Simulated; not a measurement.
# One shape, several levels: doublet [AlH3]−

We compute a comparison of 6 runs (UHF/6-31G*, UBLYP/3-21G, UPBE0/3-21G, U-wB97X/6-31G*, UPBE0/6-31G*, UBCCD(T)/3-21G) of doublet [AlH3]−. 

The results are computed with an electronic-structure code.

### 1 Starting point

The species is [AlH3]− (4 atoms), meant as a doublet with charge -1. SMILES of the parent species: `[AlH3]`. The shape is that of a PBE0-D4/def2-TZVP optimisation. That shape belongs to the parent species and isn't relaxed for this state.

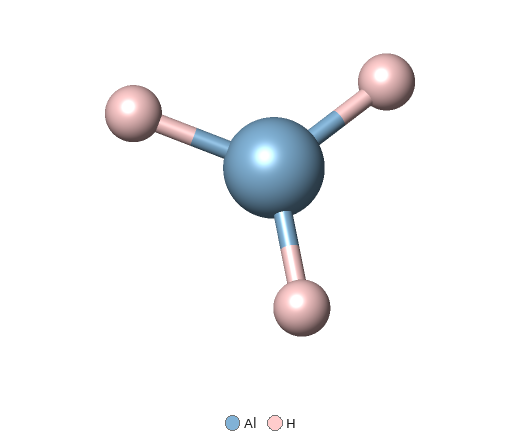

The structure, seen from a chosen angle (aluminium light blue, hydrogen pink).

### 2 The energy at UHF/6-31G(d) (spherical functions) (run 1)

The input, input.yaml:

```yaml
basis:
  gaussian: {orbitals: 6-31G_st_-spherical.json}
crystal:
  periodic: [false, false, false]
  atoms:
    - {symbol: Al, position_ang: [0.013700, -0.014800, -0.005100]}
    - {symbol: H, position_ang: [0.633200, 0.670900, 1.283600]}
    - {symbol: H, position_ang: [-1.340800, -0.832000, 0.105100]}
    - {symbol: H, position_ang: [0.749400, 0.115700, -1.403900]}
total_charge: -1
magnetization: {spin_polarized: true, initial_magnetization: 1}
hamiltonian: {xc: hf}
accuracy: high
```

The basis set 6-31G* is read from a file made from the Basis Set Exchange's data (not shown).

Started as:

```
$ dft run input.yaml --threads 1 --pin off --max-ram 2610MiB --events-out events.jsonl --progress --plain --runs-dir runs
```

Output:

```text
Warning: RAYON_NUM_THREADS=1 ignored (pool sized by the plan → 1); use --threads N
Functional definition: HF
  name "HF"
  exchange = exact_x
  correlation = 0
453 factors; integrals over basis functions are off by at most 3.6e-9 eV
mean field evaluation 1: about -6627.8074 eV, gradient 6.8e0 eV
mean field evaluation 2: about -6627.8379 eV, gradient 6.9e0 eV
mean field evaluation 4: about -6628.4684 eV, gradient 6.5e-1 eV
mean field evaluation 8: about -6628.4816 eV, gradient 3.0e-4 eV
mean field -6628.48158396 eV, -243.5922052644 hartree, gradient 5.9e-8 eV, S^2 0.763930; 0 other end points of the search recorded, 0 dependent functions left out
reference -6628.48158396 eV, -243.5922052644 hartree; 9, 8 occupied and 15, 16 virtual orbitals, 453 factors
Total energy: -6628.48158396 eV, -243.5922052644 hartree
```

It took 1.7 s on 1 thread of Arm Neoverse V2, shared host.

### 3 A single-point energy at UBLYP/3-21G (run 2)

The input, input.yaml:

```yaml
crystal:
  periodic: [false, false, false]
  atoms:
    - {symbol: Al, position_ang: [0.013700, -0.014800, -0.005100]}
    - {symbol: H, position_ang: [0.633200, 0.670900, 1.283600]}
    - {symbol: H, position_ang: [-1.340800, -0.832000, 0.105100]}
    - {symbol: H, position_ang: [0.749400, 0.115700, -1.403900]}
basis:
  gaussian:
    orbitals: 3-21G.json
total_charge: -1
accuracy: high
hamiltonian:
  xc: {name: BLYP}
magnetization:
  spin_polarized: true
  initial_magnetization: 1
```

The basis set 3-21G is read from a file made from the Basis Set Exchange's data (not shown).

Started as:

```
$ dft run input.yaml --threads 1 --pin off --max-ram 2610MiB --events-out events.jsonl --progress --plain --runs-dir runs
```

Output:

```text
Warning: RAYON_NUM_THREADS=1 ignored (pool sized by the plan → 1); use --threads N
Functional definition: BLYP
  name "BLYP"
  parameter beta = 0.0042
  parameter a = 0.04918
  parameter b = 0.132
  parameter c = 0.2533
  parameter d = 0.349
  exchange = b88_x(beta = beta)
  correlation = lyp_c(a = a, b = b, c = c, d = d)
374 factors; integrals over basis functions are off by at most 2.6e-9 eV
mean field evaluation 1: about -6607.0156 eV, gradient 6.9e0 eV
mean field evaluation 2: about -6607.2214 eV, gradient 4.6e0 eV
mean field evaluation 4: about -6607.4127 eV, gradient 1.0e-1 eV
mean field evaluation 8: about -6607.4079 eV, gradient 1.3e-3 eV
mean field evaluation 16: about -6607.4079 eV, gradient 9.5e-8 eV
mean field -6607.40791518 eV, -242.8177622210 hartree, gradient 9.5e-8 eV, S^2 0.752006; 0 other end points of the search recorded, 0 dependent functions left out
reference -6607.40796032 eV, -242.8177638799 hartree; 9, 8 occupied and 10, 11 virtual orbitals, 374 factors
Total energy: -6607.40796032 eV, -242.8177638799 hartree
```

Wall time 0.94 s (1 thread of Arm Neoverse V2, shared host); peak memory 0.11 GiB.

Runs 3 to 5 aren't shown in full; the table further down has their settings and results.

### 4 The energy at UBCCD(T)/3-21G (run 6)

The input, in.yaml:

```yaml
basis:
  gaussian:
    orbitals: 3-21G.json
crystal:
  periodic: [false, false, false]
  atoms:
    - symbol: Al
      position_ang: [0.013700, -0.014800, -0.005100]
    - symbol: H
      position_ang: [0.633200, 0.670900, 1.283600]
    - symbol: H
      position_ang: [-1.340800, -0.832000, 0.105100]
    - symbol: H
      position_ang: [0.749400, 0.115700, -1.403900]
total_charge: -1
magnetization:
  spin_polarized: true
  initial_magnetization: 1
correlation:
  method: bccd_t
  frozen_orbitals: {Al: 5, H: 0}
accuracy: high
scf:
  omitted_lower_state_checks: [cluster_reference, increment]
```

The basis set 3-21G is read from a file made from the Basis Set Exchange's data (not shown).

Started as:

```
$ dft run in.yaml --threads 1 --pin off --max-ram 2610MiB --events-out events.jsonl --progress --plain --runs-dir runs
```

Output, cut to the lines that bear on the results:

```text
Warning: RAYON_NUM_THREADS=1 ignored (pool sized by the plan → 1); use --threads N
[... 2 set-up lines as earlier in the session ...]
[...]
374 factors; integrals over basis functions are off by at most 2.6e-9 eV
[...]
mean field -6592.31928754 eV, -242.2632653827 hartree, gradient 5.7e-8 eV, S^2 0.765988; 0 other end points of the search recorded, 0 dependent functions left out
5 core orbitals not correlated: weight in the atoms' cores, before any rotation towards them, 1.000 or more for the frozen orbitals, at most 0.000 for the correlated occupied ones
reference -6592.31928754 eV, -242.2632653827 hartree; 4, 3 occupied and 10, 11 virtual orbitals, 374 factors
second order -1.19975422 eV of doubles, -0.00000000 eV of singles
cycle   1  -1.53216326 eV  change   -3.3e-1 eV  update   5.2e-2
[...]
cycle  18  -1.71469499 eV  change  -7.1e-11 eV  update  5.3e-10
perturbative correction -0.02064967 eV, -0.0007588615 hartree
Total energy: -6594.05463220 eV, -242.3270381226 hartree
Checks for a lower state left out: cluster_reference, increment
```

Run time: 0.2 s. Hardware: 1 thread of Arm Neoverse V2, shared host.

### 5 The series

```csv
run,level,frozen core orbitals,energy (Eh),⟨S²⟩,wall time
1,UHF/6-31G* (spherical functions),–,-243.592205,0.764,1.7 s
2,UBLYP/3-21G,–,-242.817764,0.752,0.94 s
3,UPBE0/3-21G,–,-242.717297,0.754,1.1 s
4,U-wB97X/6-31G* (spherical functions),–,-244.161023,0.753,7.8 s
5,UPBE0/6-31G* (spherical functions),–,-244.054955,0.755,1.6 s
6,UBCCD(T)/3-21G,5,-242.327038,0.766,0.2 s
```

### 6 What came out

| quantity | value |
| --- | --- |
| run 6: total energy | -242.32704 Eh |
| run 6: correlation energy (5 core orbitals frozen) | -63.8 mEh |
| run 6: (T) correction | -0.76 mEh |
| run 6: ⟨S²⟩ of the reference determinant | 0.766 |

**Reading.** Totals of different functionals can't be ranked against each other. All runs together took 13 s, the longest 7.8 s.
